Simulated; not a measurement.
# Work function of four layers of alpha-Al₂Se₃ ferroelectric layer

Four layers of alpha-Al₂Se₃ ferroelectric layer between vacuum on both sides (PBE-D3(BJ), 12 × 12 k-points in the plane). The curve is the electrostatic potential energy of an electron, averaged over planes parallel to the surface; zero is the Fermi level.

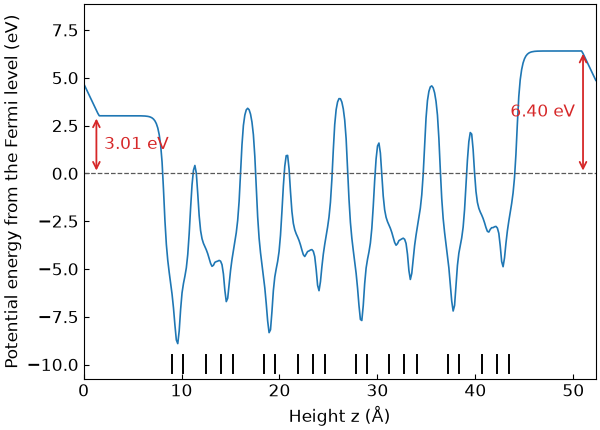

Away from the layers the potential is flat, and its height above the Fermi level is the work function: 6.40 eV on the upper face and 3.01 eV on the lower one. The difference of 3.39 eV is the step that the slab's dipole makes between its two sides. The kink at the cell's edge is the counter-step of the dipole correction. The ticks at the foot mark the 20 atomic layers, 34.4 Å from the first to the last. Near the atoms the curve depends on how their cores are smoothed; only its flat parts count here. The sheet is a model: the run doesn't tell whether it can be made.

Unless a measurement is named, the values are calculated.

Measured cost: 4.4 min on 4 threads of Arm Neoverse V1, shared host (SCF, bands and DOS, PBE-D3(BJ), Al2Se3, 20 atoms, k-mesh 12×12×1, cutoff 420 eV).
